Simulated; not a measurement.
# Work function of Ti₂NO₂ MXene bilayer

Ti₂NO₂ MXene bilayer between vacuum on both sides (PBE-D3(BJ), 18 × 18 k-points in the plane). The curve is the electrostatic potential energy of an electron, averaged over planes parallel to the surface; zero is the Fermi level.

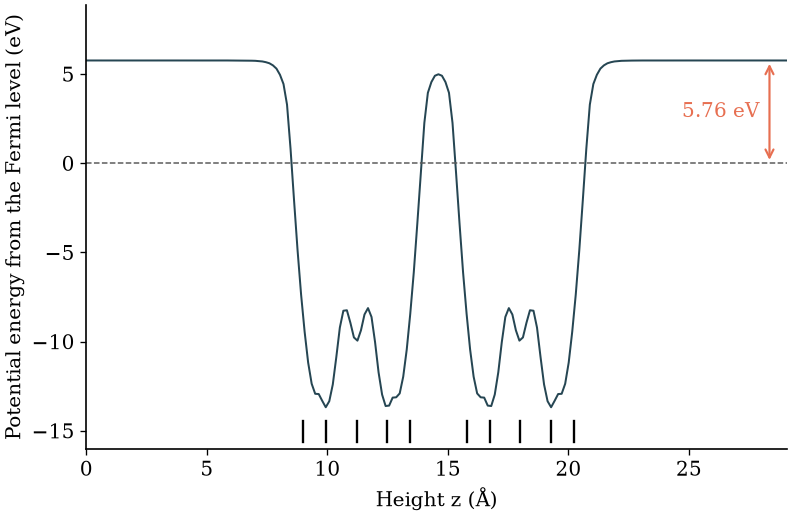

Away from the layers the potential is flat, and its height above the Fermi level is the work function: 5.76 eV on both faces. The ticks at the foot mark the ten atomic layers, 11.2 Å from the first to the last. Near the atoms the curve depends on how their cores are smoothed; only its flat parts count here. Whether such a sheet can be made isn't tested here.

Unless a measurement is named, the values are calculated.

The run (SCF, bands and DOS, PBE-D3(BJ), Ti2NO2, 10 atoms, k-mesh 18×18×1, cutoff 420 eV) took 31 s on 4 threads of Intel Xeon Platinum 8488C (Sapphire Rapids), shared host.
